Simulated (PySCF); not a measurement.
# Run report: CNO (charge +1), single-point calculation

- system: CNO, charge +1
- method: TPSS/cc-pVTZ, RKS (PySCF 2.14.0)

The geometry is that of the parent species in another charge or spin state. The geometry comes from this level: PBE0-D4/def2-TZVP.

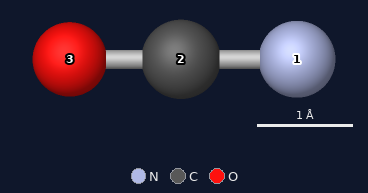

*The structure (ball-and-stick view, seen on its broad side; atoms are numbered from 1 in the order of the input).*

Input (run.py):
```python
from pyscf import gto, dft

molecule = gto.Mole()
molecule.atom = '''
N      1.829633     0.799543     1.094529
C     -0.026078    -0.011338    -0.015685
O     -1.803555    -0.788205    -1.079034
'''
molecule.basis = 'cc-pvtz'
molecule.charge = 1
molecule.verbose = 3
molecule.spin = 0
molecule.unit = 'bohr'
molecule.max_memory = 1860
molecule.build()

mf = dft.RKS(molecule, xc='tpss')
mf.grids.level = 5
mf.conv_tol = 1e-10
mf.kernel()
if not mf.converged:
    mf = mf.newton().run(mf.mo_coeff, mf.mo_occ)

etot = mf.e_tot
print('Final energy', etot)
```

Run on 1 thread of Arm Neoverse V1, 24 GiB of memory available, shared host.

Run as:
```bash
OMP_NUM_THREADS=1 python run.py
```

The program's output:
```
SCF not converged.
SCF energy = -167.595557737655

WARN: HOMO -0.64128634142508 > LUMO -0.6557463469448166 was found in the canonicalized orbitals.

converged SCF energy = -167.598622798672
Final energy -167.5986227986725
```

Results in brief:

- outcome: converged
- total energy: −167.598623 hartree
- basis functions: 90
- HOMO: −17.45 eV
- LUMO: −17.84 eV
- wall time: 1.7 min
- peak memory: 0.61 GiB

Remarks:

Further notes kept with the run: dipole of an ion depends on the origin; occupied level above an empty one.
